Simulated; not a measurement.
# Amorphous Si₀.₈₅C₀.₁₅: ring sizes

Amorphous Si₀.₈₅C₀.₁₅ at 2.56 g/cm³. 148 atoms were held at 4500 K as a melt, then quenched to 100 K at 50 K/ps, with the potential of Erhart and Albe (2005). After that the atoms were relaxed with PBE in the fixed cell. At this density PBE finds a pressure of 1.8 GPa: the cell would rather grow.

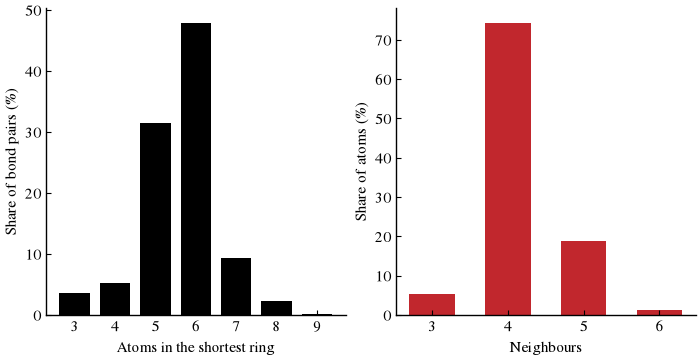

For every two bonds that meet at an atom, the left panel takes the smallest closed loop of bonds that runs through both. In crystalline silicon, germanium and diamond this is always a ring of six. Here 48 % of the pairs close in six atoms, 31 % in five and 9 % in seven. 74 % of the atoms have four neighbours, 19 % five, 5 % three and 1 % six.

Unless a measurement is named, the values are calculated.

The run (relaxation of atoms, PBE, Si63C11, 148 atoms, k-mesh 1×1×1, cutoff 420 eV) took 9.9 min on 4 threads of Arm Neoverse V2, shared host.
